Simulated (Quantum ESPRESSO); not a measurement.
# Electron bands of HfSeS

A single layer of HfSeS with a hexagonal cell, 3.0 Å from its lowest to its highest nuclei, a = 3.717 Å in the plane. The bands below were calculated in Quantum ESPRESSO with the PBE functional and spin–orbit coupling (a plane-wave cutoff of 1415 eV). Dots are the computed points. Zero is the top of the valence band.

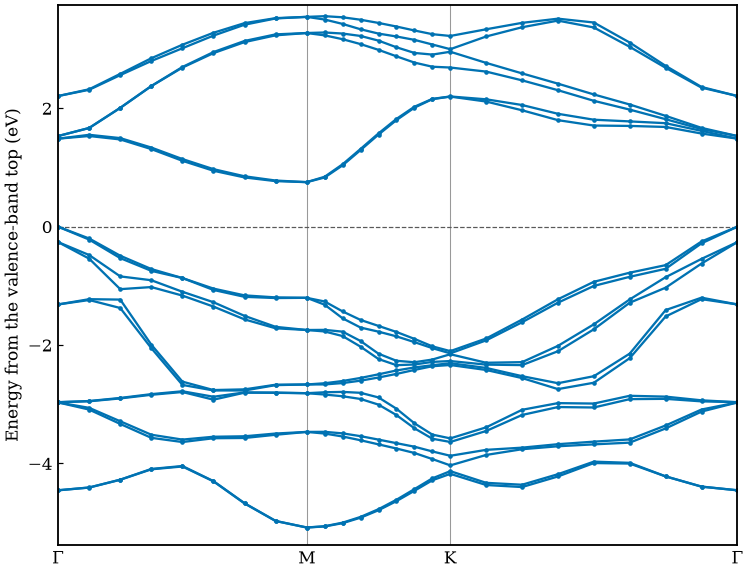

**Where on the path does the valence band peak?** At Γ.

**Where is the bottom of the conduction band?** At M.

**Is the gap on this path direct, and how large is it?** Indirect, 0.75 eV; the smallest vertical gap is 1.49 eV.

Gaps from PBE tend to fall short of measured ones, often by a third or more.

Measured cost of this study's runs, whether or not they are used above (Quantum ESPRESSO's pw.x, PBE, spin-orbit, HfSeS, 3 atoms, cutoff 104 Ry), all on 4 MPI ranks of Arm Neoverse V1, shared host:

| run | k-mesh | wall time |
| --- | --- | --- |
| SCF | 9×9×1 | 3.7 min |
| bands at fixed density | – | 2.3 min |

Each time is that of one step. Some steps read the files of earlier runs, which need not all be listed here.

[This study's Quantum ESPRESSO runs used version 7.5.]
